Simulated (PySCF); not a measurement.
# Single-point calculation, with input and output: GeSiH4F2

The run: single-point calculation of GeSiH4F2, SMILES F[SiH](F)[GeH3]. Method and program: B2PLYP/def2-TZVPP, RKS (PySCF 2.14.0).

The geometry was optimised with PBE0-D4/def2-TZVP.

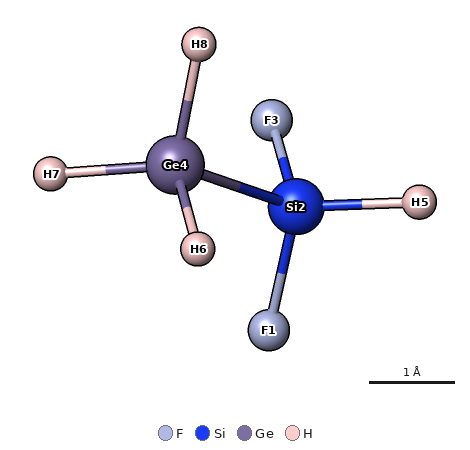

Fig. 1: The structure (ball-and-stick view, seen at a tilt; atoms are numbered from 1 in the order of the input). Sticks mark near contacts. Bond lengths as drawn: F–Si 1.59 Å, Ge–H 1.53 to 1.54 Å, Ge–Si 2.38 Å and H–Si 1.48 Å.

### Input file (run.py)
```python
from pyscf import gto, dft, mp

system = gto.M(
    atom='''
F    1.296294  -1.399745   1.195659
Si   1.134701  -0.114664   0.269468
F    1.973342  -0.386512  -1.056571
Ge  -1.158142   0.176177  -0.289240
H    1.775771   1.020506   0.972598
H   -1.972103   0.424000   0.989553
H   -1.695020  -1.074869  -0.997394
H   -1.311651   1.390501  -1.217063
''',
    verbose=3,
    basis='def2-tzvpp',
    max_memory=1860,
    spin=0,
)

calc0 = dft.RKS(system)
calc0.xc = '0.53*HF + 0.47*B88, 0.73*LYP'
calc0.grids.level = 5
calc0.conv_tol = 1e-10
calc0.kernel()
if not calc0.converged:
    calc0 = calc0.newton().run(calc0.mo_coeff, calc0.mo_occ)

pt = mp.MP2(calc0, frozen=16).run()
energy = calc0.e_tot + 0.27 * pt.e_corr
print('PT2 part  %.8f' % (0.27 * pt.e_corr))
print(f'total energy: {energy:.8f} hartree')
```

Hardware: 1 thread of Arm Neoverse V2, 24 GiB of memory available, shared host.

Launched with:
```bash
OMP_NUM_THREADS=1 python run.py
```

### The program's output
```
converged SCF energy = -2567.93690380097
E(RMP2) = -2568.99118814448  E_corr = -1.05428434351108
E(SCS-RMP2) = -2568.96442728884  E_corr = -1.02752348787321
PT2 part  -0.28465677
total energy: -2568.22156057 hartree
```

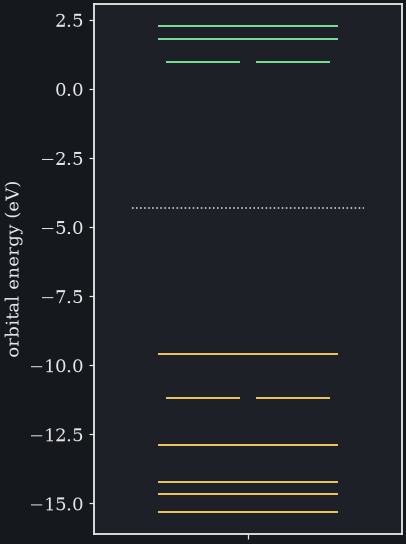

Fig. 2: Orbital energies near the frontier; the dotted line parts filled from empty levels, and levels within 0.02 eV of each other stand side by side. Highest filled −9.60 eV, lowest empty 0.97 eV, 10.57 eV apart.

### Results in brief

- outcome: converged
- total energy: −2568.221561 hartree
- SCF energy: −2567.936904 hartree
- basis functions: 208
- HOMO: −9.60 eV
- LUMO: 0.97 eV
- dipole moment: 1.67 D
- wall time: 2.4 min
- peak memory: 1.8 GiB
